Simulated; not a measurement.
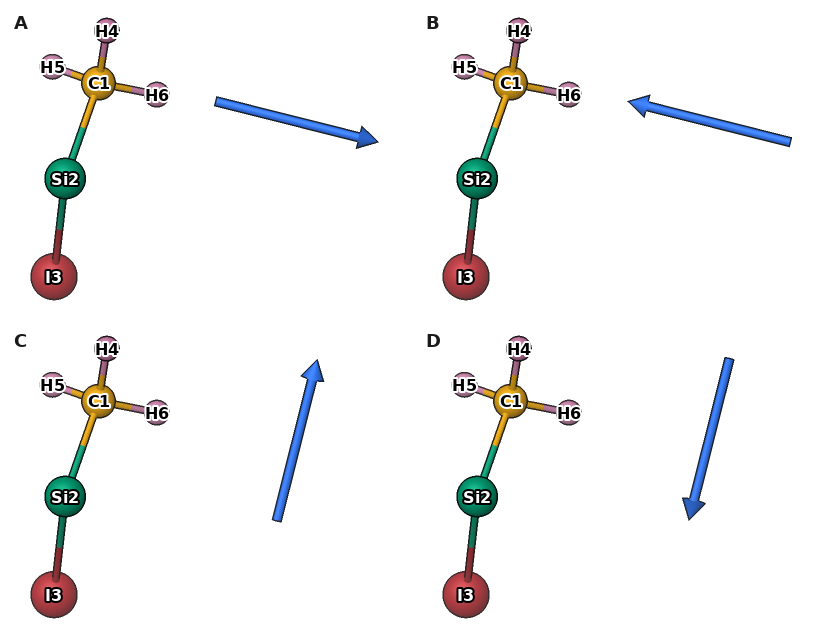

The same molecule four times, each with an arrow. Computed geometry: PBE0-D4/def2-TZVP optimisation. No frequency run is at hand to confirm it as a minimum. Method: RKS PBE0-D4/def2-TZVP, core potentials on I.

**Which arrow points along the dipole moment, from the negative to the positive end?**

C. The dipole moment is 1.92 D; it points from the side of I3 to the side of H4 (the outermost atoms at the two ends).

Run time: the PBE0-D4/def2-TZVP run behind this (6 atoms in its input) needed 36 s of wall time on 2 threads of Intel Xeon Platinum 8259CL. The host was shared, so the time is rough. The program was a development build.
